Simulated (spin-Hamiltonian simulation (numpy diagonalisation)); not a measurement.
# A muon and two ¹⁹F nuclei

Without an applied field, a muon's spin precesses in the fields of nearby nuclear moments. The curve is computed for a muon at rest with two ¹⁹F nuclei 1.27 Å away that it sees at an angle of 158°, averaged over a powder.

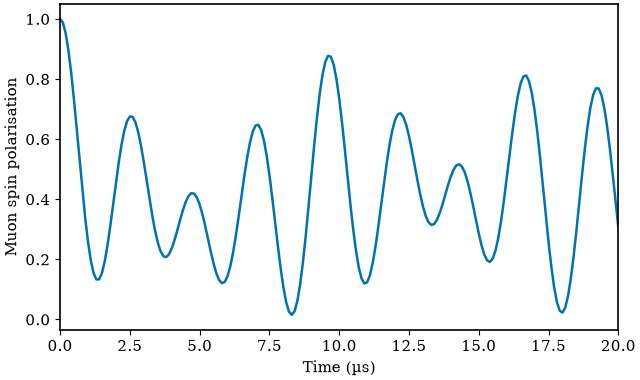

The polarisation first falls to 0.13 at 1.3 µs. The beat pattern contains several frequencies, the strongest near 0.42 and 0.31 MHz. They scale with the dipolar frequency (μ₀/4π) h γ_μ γ_n / r³, 0.177 MHz for the ¹⁹F nuclei, and so with 1/r³: the signal measures the distance to them. For this arrangement of nuclei a share of 0.41 doesn't oscillate.
